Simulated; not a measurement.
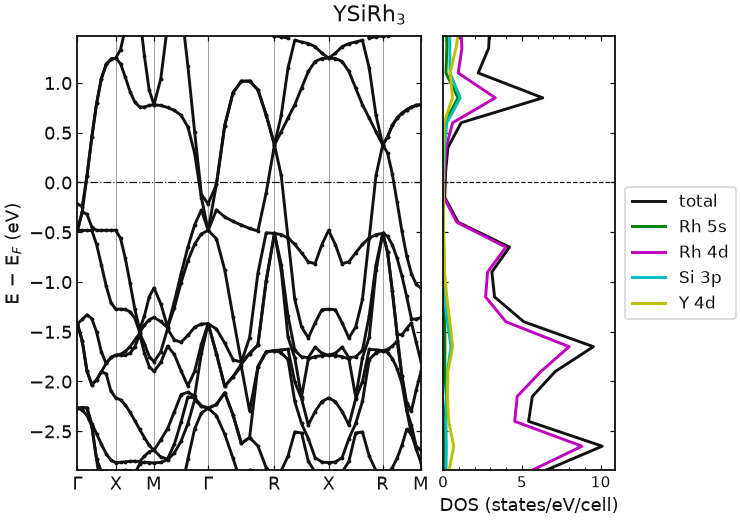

Band structure and density of states of YSiRh3, space group Pm-3m (No. 221), 5 atoms in the cell, a structure borrowed from another compound. Method: DFT with r2SCAN, PAW plane waves, no spin polarisation, 8×8×8 k mesh, 500 eV cutoff. Energies are counted from the Fermi level. The path runs straight from each named point to the next. The partial curves are projected on Löwdin-orthogonalised atomic shells.

A metal: 3 bands cross the Fermi level along this path. The last band that the electron count would fill rises to 0.38 eV above the Fermi level at R, leaving holes there, and the next band dips to 0.48 eV below it at Γ, holding electrons: an overlap of 0.86 eV. Bands cross the Fermi level on Γ–X, M–Γ, Γ–R, R–X, X–R and R–M, and not on X–M. At M the nearest levels lie 1.06 eV below and 0.78 eV above the Fermi level.

The structure was built from a prototype or by substitution, so it need not be a known phase. The cell is at 17 GPa in this functional.

The run behind this (5 atoms in its input) needed 58 s of wall time on one thread (processor not recorded). The program was a development build.
